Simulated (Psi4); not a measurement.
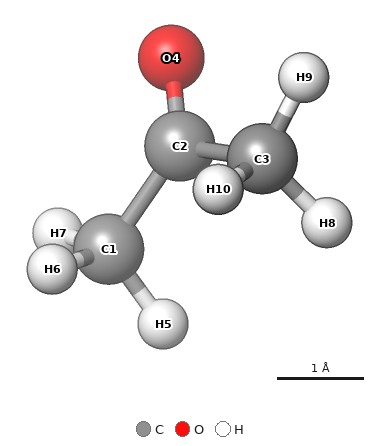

The structure (ball-and-stick view, seen at a tilt; atoms are numbered from 1 in the order of the input).

# C3H6O: single-point calculation

- system: C3H6O
- method: wB97X-D/def2-SVPD, RKS (Psi4 1.11)

The geometry comes from this level: PBE0-D4/def2-TZVP.

**Input (calc.py)**
```python
import psi4

psi4.set_memory('1600 MB')
psi4.set_num_threads(1)
psi4.set_output_file('psi4.out', False)

molecule = psi4.geometry("""
0 1
C     -0.763500     0.843700    -0.605500
C      0.498000     0.046700    -0.400600
C      0.525100    -0.866200     0.797100
O      1.435000     0.134800    -1.154100
H     -1.637300     0.186500    -0.611300
H     -0.898500     1.540800     0.227000
H     -0.707800     1.399400    -1.539600
H     -0.233900    -1.646100     0.683600
H      1.506700    -1.325600     0.895800
H      0.276100    -0.314000     1.707400
symmetry c1
""")

psi4.set_options({
    'basis': 'def2-SVPD',
    'reference': 'rks',
    'scf_type': 'df',
    'guess': 'sadno',
})

e, wfn = psi4.energy('wb97x-d', return_wfn=True)
print(f'total energy {e:.8f} hartree = {e * 27.211386:.5f} eV')
for k, v in sorted(psi4.core.scalar_variables().items()):
    print(f'{k:45s} {v:18.10f}')
```

Launch command:
```bash
python calc.py
```

**What the program printed**
```
Psi4 1.11 release

   => Loading Basis Set <=

    Name: DEF2-SVPD
    Role: ORBITAL
    Keyword: BASIS

   => WB97X-D: Empirical Dispersion <=

    Chai and Head-Gordon Dispersion Correction

        s6 =       1.000000

         ---------------------------------------------------------
                                   SCF
                              RKS Reference
                        1 Threads,   1525 MiB Core
         ---------------------------------------------------------

  ==> Geometry <==

    Molecular point group: c1
    Full point group: C1

    Geometry (in Angstrom), charge = 0, multiplicity = 1:

       Center              X                  Y                   Z               Mass
    ------------   -----------------  -----------------  -----------------  -----------------
         C           -1.183196050006     0.804309978367    -0.267913220368    12.000000000000
         C            0.078303949994     0.007309978367    -0.063013220368    12.000000000000
         C            0.105403949994    -0.905590021633     1.134686779632    12.000000000000
         O            1.015303949994     0.095409978367    -0.816513220368    15.994914619570
         H           -2.056996050006     0.147109978367    -0.273713220368     1.007825032230
         H           -1.318196050006     1.501409978367     0.564586779632     1.007825032230
         H           -1.127496050006     1.360009978367    -1.202013220368     1.007825032230
         H           -0.653596050006    -1.685490021633     1.021186779632     1.007825032230
         H            1.087003949994    -1.364990021633     1.233386779632     1.007825032230
         H           -0.143596050006    -0.353390021633     2.044986779632     1.007825032230

  Running in c1 symmetry.

  Rotational constants: A =      0.34158  B =      0.28749  C =      0.16563 [cm^-1]
  Rotational constants: A =  10240.29423  B =   8618.78533  C =   4965.55584 [MHz]
  Nuclear repulsion =  119.918713603368218

  Charge       = 0
  Multiplicity = 1
  Electrons    = 32
  Nalpha       = 16
  Nbeta        = 16

  ==> Algorithm <==

  SCF Algorithm Type is DF.
  DIIS enabled.
  MOM disabled.
  Fractional occupation disabled.
  Guess Type is SADNO.
  Energy threshold   = 1.00e-06
  Density threshold  = 1.00e-06
  Integral threshold = 1.00e-12

  ==> Primary Basis <==

  Basis Set: DEF2-SVPD
    Blend: DEF2-SVPD
    Number of shells: 57
    Number of basis functions: 131
    Number of Cartesian functions: 139
    Spherical Harmonics?: true
    Max angular momentum: 2

  ==> DFT Potential <==

   => LibXC <=

    Version 7.1.2

   => Composite Functional: WB97X-D <=

    wB97X-D Hyb-GGA Exchange-Correlation Functional

    Deriv               =              1
    GGA                 =           TRUE
    Meta                =          FALSE

    Exchange Hybrid     =           TRUE
    MP2 Hybrid          =          FALSE

   => Exchange-Correlation Functionals <=

    1.0000   wB97X-D range-separated functional

   => Exact (HF) Exchange <=

    0.7780            HF,LR [omega = 0.2000]
    0.2220               HF

   => LibXC Density Thresholds  <==

    XC_HYB_GGA_XC_WB97X_D:  1.00E-14

   => Molecular Quadrature <=

    Radial Scheme          =       TREUTLER
    Pruning Scheme         =           NONE
    Nuclear Scheme         =       TREUTLER

    Blocking Scheme        =         OCTREE
    BS radius alpha        =              1
    Pruning alpha          =              1
    Radial Points          =             75
    Spherical Points       =            302
    Total Points           =         215821
    Total Blocks           =           1651
    Max Points             =            256
    Max Functions          =            130
    Weights Tolerance      =       1.00E-15

   => Loading Basis Set <=

    Name: (DEF2-SVPD AUX)
    Role: JKFIT
    Keyword: DF_BASIS_SCF

  ==> Integral Setup <==

  DFHelper Memory: AOs need 0.162 GiB; user supplied 0.374 GiB.
  SCF_SUBTYPE=INCORE selected. In-core MEM_DF algorithm will be used.
  Using in-core AOs.

  ==> MemDFJK: Density-Fitted J/K Matrices <==

    J tasked:                   Yes
    K tasked:                   Yes
    wK tasked:                  Yes
    Omega:                2.000E-01
    Memory [MiB]:               383
    Algorithm:                 Core
    Schwarz Cutoff:           1E-12
    Mask sparsity (%):       0.0350
    Fitting Condition:        1E-10

   => Auxiliary Basis Set <=

  Basis Set: (DEF2-SVPD AUX)
    Blend: DEF2-UNIVERSAL-JKFIT
    Number of shells: 136
    Number of basis functions: 410
    Number of Cartesian functions: 480
    Spherical Harmonics?: true
    Max angular momentum: 4

  Cached 100.0% of DFT collocation blocks in 0.743 [GiB].

  Minimum eigenvalue in the overlap matrix is 1.3393197143E-04.
  Reciprocal condition number of the overlap matrix is 1.2710066861E-05.
    Using symmetric orthogonalization.

  ==> Pre-Iterations <==

   -------------------------------------------------------
    Irrep   Nso     Nmo     Nalpha   Nbeta   Ndocc  Nsocc
   -------------------------------------------------------
     A        131     131      16      16      16       0
   -------------------------------------------------------
    Total     131     131      16      16      16       0
   -------------------------------------------------------

  ==> Iterations <==

                           Total Energy        Delta E     RMS |[F,P]|

   @DF-RKS iter   1:  -191.50974939154534   -1.91510e+02   1.35965e-02 ADIIS/DIIS
   @DF-RKS iter   2:  -191.72750633781072   -2.17757e-01   1.32392e-02 ADIIS/DIIS
   @DF-RKS iter   3:  -192.79527753625914   -1.06777e+00   5.18017e-03 ADIIS/DIIS
   @DF-RKS iter   4:  -192.95408734276575   -1.58810e-01   1.21976e-03 ADIIS/DIIS
   @DF-RKS iter   5:  -192.96410646728208   -1.00191e-02   1.76428e-04 ADIIS/DIIS
   @DF-RKS iter   6:  -192.96446073572670   -3.54268e-04   4.26852e-05 DIIS
   @DF-RKS iter   7:  -192.96448198819223   -2.12525e-05   7.86795e-06 DIIS
   @DF-RKS iter   8:  -192.96448290007223   -9.11880e-07   2.65274e-06 DIIS
   @DF-RKS iter   9:  -192.96448297586852   -7.57963e-08   4.75450e-07 DIIS
  Energy and wave function converged.

  ==> Post-Iterations <==

   Electrons on quadrature grid:
      Ntotal   =   32.0000396291 ; deviation = 3.963e-05

    Orbital Energies [Eh]
    ---------------------

    Doubly Occupied:

       1A    -19.255062     2A    -10.394840     3A    -10.305937
       4A    -10.305909     5A     -1.140908     6A     -0.870066
       7A     -0.808823     8A     -0.623776     9A     -0.558335
      10A     -0.556961    11A     -0.545879    12A     -0.492216
      13A     -0.488085    14A     -0.468298    15A     -0.441945
      16A     -0.339208

    Virtual:

      17A      0.052672    18A      0.080499    19A      0.119929
      20A      0.136353    21A      0.158146    22A      0.161953
      23A      0.176578    24A      0.182642    25A      0.183318
      26A      0.197153    27A      0.205017    28A      0.233158
      29A      0.236121    30A      0.257680    31A      0.271452
      32A      0.279007    33A      0.303328    34A      0.305996
      35A      0.338685    36A      0.345635    37A      0.385843
      38A      0.389886    39A      0.398902    40A      0.403871
      41A      0.407153    42A      0.414565    43A      0.422032
      44A      0.427984    45A      0.438786    46A      0.443267
      47A      0.459978    48A      0.463736    49A      0.476901
      50A      0.480532    51A      0.490509    52A      0.506614
      53A      0.512816    54A      0.527107    55A      0.542448
      56A      0.561571    57A      0.563157    58A      0.575037
      59A      0.579463    60A      0.618483    61A      0.632562
      62A      0.640994    63A      0.646326    64A      0.684259
      65A      0.693368    66A      0.717516    67A      0.726113
      68A      0.771421    69A      0.789692    70A      0.855053
      71A      0.882616    72A      0.900373    73A      0.909116
      74A      0.937695    75A      0.999865    76A      1.029679
      77A      1.039019    78A      1.050901    79A      1.060103
      80A      1.083665    81A      1.101966    82A      1.124541
      83A      1.144327    84A      1.192999    85A      1.207386
      86A      1.290078    87A      1.290978    88A      1.397359
      89A      1.427796    90A      1.632905    91A      1.633206
      92A      1.635947    93A      1.665367    94A      1.678912
      95A      1.755799    96A      1.758297    97A      1.770480
      98A      1.780211    99A      1.855362   100A      1.875923
     101A      1.938871   102A      1.942835   103A      1.991971
     104A      2.011062   105A      2.049690   106A      2.075658
     107A      2.096212   108A      2.176577   109A      2.196644
     110A      2.206857   111A      2.316920   112A      2.372915
     113A      2.376446   114A      2.521134   115A      2.566138
     116A      2.575295   117A      2.638342   118A      2.639568
     119A      2.649695   120A      2.814857   121A      2.911916
     122A      2.921904   123A      2.999687   124A      3.072069
     125A      3.081957   126A      3.166734   127A      3.171290
     128A      3.223560   129A      3.313867   130A      3.520192
     131A      3.877448

    Final Occupation by Irrep:
              A
    DOCC [    16 ]
    NA   [    16 ]
    NB   [    16 ]

  @DF-RKS Final Energy:  -192.96448297586852

   => Energetics <=

    Nuclear Repulsion Energy =            119.9187136033682179
    One-Electron Energy =                -498.0063864595399536
    Two-Electron Energy =                 203.6761052952616637
    DFT Exchange-Correlation Energy =     -18.5498914324202140
    Empirical Dispersion Energy =          -0.0030239825382392
    VV10 Nonlocal Energy =                  0.0000000000000000
    Total Energy =                       -192.9644829758685205

Computation Completed

Properties will be evaluated at   0.000000,   0.000000,   0.000000 [a0]

Properties computed using the SCF density matrix

 Multipole Moments:

 ------------------------------------------------------------------------------------
     Multipole            Electronic (a.u.)      Nuclear  (a.u.)        Total (a.u.)
 ------------------------------------------------------------------------------------

 L = 1.  Multiply by 2.5417464519 to convert [e a0] to [Debye]
 Dipole X            :          2.9740794           -3.9445644           -0.9704850
 Dipole Y            :          0.2790418           -0.3701609           -0.0911191
 Dipole Z            :         -2.3920526            3.1726176            0.7805651
 Magnitude           :                                                    1.2487697

 ------------------------------------------------------------------------------------

	total time  =          8 seconds =       0.13 minutes
```

**Standard output**
```
total energy -192.96448298 hartree = -5250.83103 eV
CURRENT ENERGY                                   -192.9644829759
CURRENT REFERENCE ENERGY                         -192.9644829759
DD SOLVATION ENERGY                                 0.0000000000
DFT FUNCTIONAL TOTAL ENERGY                      -192.9614589933
DFT TOTAL ENERGY                                 -192.9644829759
DFT VV10 ENERGY                                     0.0000000000
DFT XC ENERGY                                     -18.5498914324
DISPERSION CORRECTION ENERGY                       -0.0030239825
GRID ELECTRONS ALPHA                               16.0000198145
GRID ELECTRONS BETA                                16.0000198145
GRID ELECTRONS TOTAL                               32.0000396291
NUCLEAR REPULSION ENERGY                          119.9187136034
ONE-ELECTRON ENERGY                              -498.0063864595
PCM POLARIZATION ENERGY                             0.0000000000
PE ENERGY                                           0.0000000000
SCF ITERATION ENERGY                             -192.9644829759
SCF ITERATIONS                                      9.0000000000
SCF TOTAL ENERGY                                 -192.9644829759
TWO-ELECTRON ENERGY                               203.6761052953
WB97X-D DISPERSION CORRECTION ENERGY               -0.0030239825
XC GRID RADIAL POINTS                              75.0000000000
XC GRID SPHERICAL POINTS                          302.0000000000
XC GRID TOTAL POINTS                           215821.0000000000
```

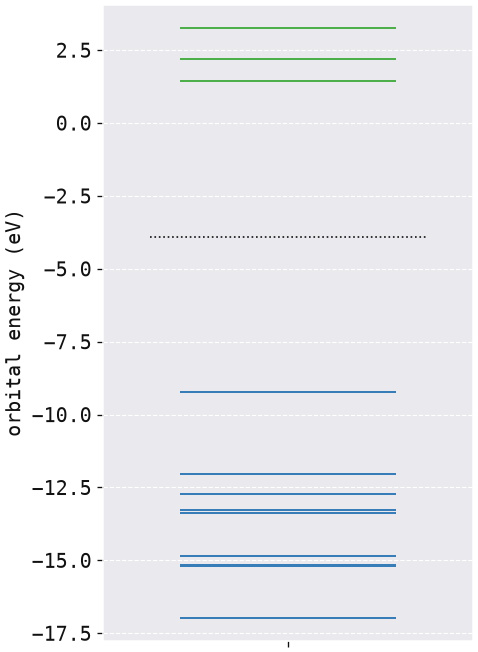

Orbital energies near the frontier; the dotted line parts filled from empty levels, and levels within 0.02 eV of each other stand side by side. Highest filled −9.23 eV, lowest empty 1.43 eV, 10.66 eV apart.

**Key numbers**

```tsv
quantity	value
outcome	converged
total energy	−192.964483 hartree
dispersion energy	−0.003024 hartree
basis functions	131
HOMO	−9.23 eV
LUMO	1.43 eV
dipole moment	3.17 D
hardware	1 thread of Intel Xeon (Sapphire Rapids), 16 GiB of memory available, shared host
wall time	9.9 s
peak memory	1.1 GiB
```
